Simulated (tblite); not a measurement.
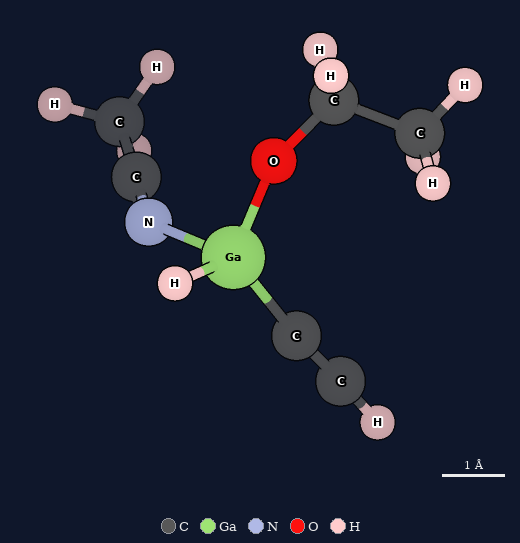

The structure as given in the input (ball-and-stick view, seen at a tilt). Sticks mark near contacts.

## C₆H₁₀GaNO: frequency calculation

C₆H₁₀GaNO, computed with GFN2-xTB harmonic vibrations, gas phase (tblite 0.8.0).

It belongs to a series of runs on one base structure; here: H on Ga replaced by OC2H5.

### Input file
```
{"job": {"kind": "ir", "xc": "GFN2-xTB", "basis": "xTB"}, "charge": 0, "multiplicity": 1}
C      0.311918    -3.470520     0.063400
C      0.142382    -2.445050    -0.550988
Ga    -0.278336    -0.757879    -1.463493
N      1.644387     0.115653    -1.323002
C      2.333145     0.765092    -0.676154
C      3.207505     1.573385     0.106303
O     -1.111577     0.471047    -0.583746
C     -1.951831     1.026787     0.384099
C     -2.496425    -0.025783     1.342737
H      0.480004    -4.377703     0.576472
H     -0.521715    -0.657813    -2.962901
H      3.787990     2.228701    -0.543185
H      2.613112     2.175962     0.793503
H      3.881739     0.934555     0.676617
H     -2.787961     1.531768    -0.119471
H     -1.390811     1.785113     0.951920
H     -1.670236    -0.518793     1.852749
H     -3.047367    -0.778019     0.779714
H     -3.155726     0.432748     2.076232
```

The first line tells a small driver script what to run in tblite; the rest is the geometry in Å.

Hardware: 1 CPU thread, shared host.

Run as:
```bash
OMP_NUM_THREADS=1 python <driver script> task.json out
```

### The program's output
```
mode    cm-1     km/mol
  1      12.1      2.67
  2      19.8      1.92
  3      24.5      1.00
  4      39.6      2.37
  5      49.7      3.99
  6      80.9      0.63
  7      90.0      2.45
  8     106.2      5.64
  9     123.6      2.46
 10     196.5      5.10
 11     215.1     54.29
 12     228.8     27.86
 13     235.2      7.27
 14     368.6      2.77
 15     379.0      4.52
 16     387.0     11.45
 17     439.8     67.73
 18     476.2     62.45
 19     487.9    119.74
 20     575.0    116.01
 21     672.1     36.48
 22     674.5     39.33
 23     834.4      3.00
 24     953.7     18.94
 25     985.4     18.75
 26     988.8     19.28
 27    1009.5     10.35
 28    1088.1      9.08
 29    1143.8    168.80
 30    1152.8     43.53
 31    1261.3      0.28
 32    1337.5     16.28
 33    1355.9     45.67
 34    1393.5     18.39
 35    1395.0     24.13
 36    1395.7      0.81
 37    1474.8      2.51
 38    1490.7      4.80
 39    1493.6      0.58
 40    1828.4    306.94
 41    2145.0     20.83
 42    2377.2    288.31
 43    2841.8     86.07
 44    2879.7     81.60
 45    3012.1      0.37
 46    3012.6     35.58
 47    3014.0      0.21
 48    3016.4      0.53
 49    3017.8     20.49
 50    3028.4     61.07
 51    3311.1      7.60
```

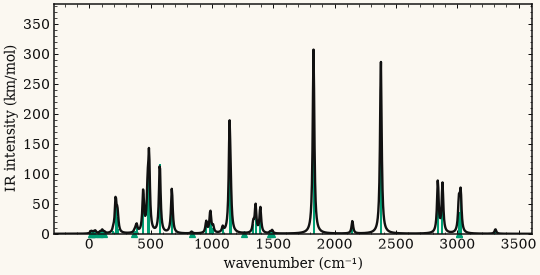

Harmonic infrared spectrum, unscaled: sticks (degenerate modes added up, dark ones marked on the axis) with a Lorentzian envelope of 16 cm⁻¹ full width, scaled to the tallest stick. 51 modes from 12 to 3311 cm⁻¹, none imaginary. The strongest line is at 1828 cm⁻¹ (307 km/mol).

### Key numbers

| quantity | value |
| --- | --- |
| outcome | converged |
| total energy | −709.0755 eV |
| zero-point energy | 85.9480 kcal/mol |
| wall time | 1.4 s |
| peak memory | 0.18 GiB |

Hardware used: one thread of Arm Neoverse N1. The machine was shared with other jobs.
